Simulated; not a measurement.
Consider C2HFIn (charge +1).

Input file:

```
crystal:
  periodic: [false, false, false]
  atoms:
    - {symbol: C, position_ang: [0.000000, 0.000000, -0.466739]}
    - {symbol: C, position_ang: [0.000000, 0.000000, -1.683841]}
    - {symbol: F, position_ang: [0.000000, 0.000000, 3.401181]}
    - {symbol: In, position_ang: [0.000000, 0.000000, 1.515348]}
    - {symbol: H, position_ang: [0.000000, 0.000000, -2.765949]}
basis:
  gaussian:
    orbitals: def2-TZVPD
total_charge: 1
hamiltonian:
  xc: pbe0
output:
  forces: true
  orbitals: {seedname: orbitals}
```

Command:

```sh
dft run input.yaml --threads 1 --pin off --max-ram 2610MiB --events-out events.jsonl --progress --plain --runs-dir runs
```

Geometry: B3LYP-D3(BJ)/def2-SVP; core potentials replace the inner electrons of In.

All numbers below come from isolated molecule in a Gaussian basis; Kohn-Sham density functional theory, functional PBE0.

Predict the electron density and electron localisation function between the atoms.

C–C (1.22 Å): the density is about 2.8 e/Å³ at the midpoint; the ELF peaks at about 0.85 between the atoms: a short, multiple covalent bond.
In–F (1.89 Å): ρ at the midpoint is about 0.93 e/Å³; the ELF peaks at about 0.80 in the valence shell of F, 0.5 Å from its nucleus, and drops to about 0.15 between the two atoms.
C–In (1.98 Å): the density is about 0.92 e/Å³ at the midpoint; the ELF peaks at about 0.85 in the valence shell of C, 0.6 Å from its nucleus, and is about 0.35 at the midpoint.
C–H (1.08 Å): ρ at the midpoint is about 2.2 e/Å³; the ELF climbs to about 1 towards the hydrogen, as it does in any bond to H: an ordinary covalent bond to hydrogen.

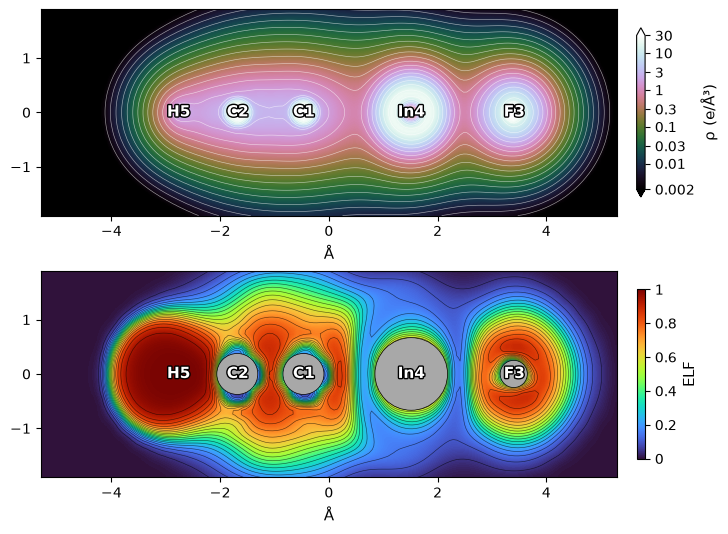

Computed electron density and electron localisation function on a plane that holds the molecular axis, in this order. Grey discs cover the atomic cores in the ELF map. 

Run time: the run behind this (5 atoms in its input) took 16 s (wall time) on one thread of AMD EPYC (Zen 3). The host was shared, and the program was a development build.
